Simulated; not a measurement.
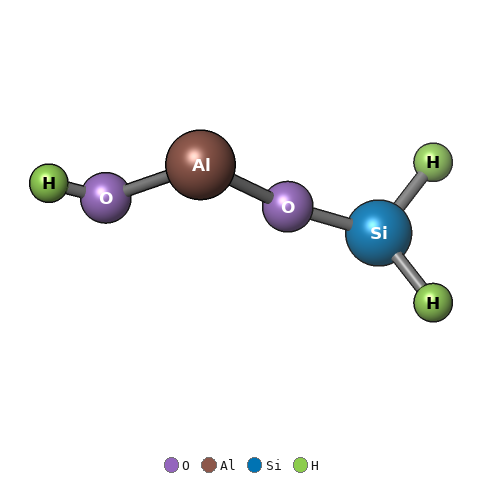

The geometry was computed by an optimisation with PBE0-D4/def2-TZVP. No frequency run is at hand to confirm it as a minimum. Level of theory: RKS PBE0-D4/def2-TZVPP.

Computed properties:

The species is AlH3O2Si.
- HOMO energy (Kohn–Sham orbital): −4.93 eV
- LUMO energy (Kohn–Sham orbital): −3.30 eV
- HOMO–LUMO gap: 1.63 eV
- dispersion correction: −12.5 kJ/mol

Timing: the PBE0-D4/def2-TZVPP run behind this (7 atoms in its input) took 2.9 s on 2 threads of AMD EPYC 7R43. The host was shared with other jobs. The program was a development build.
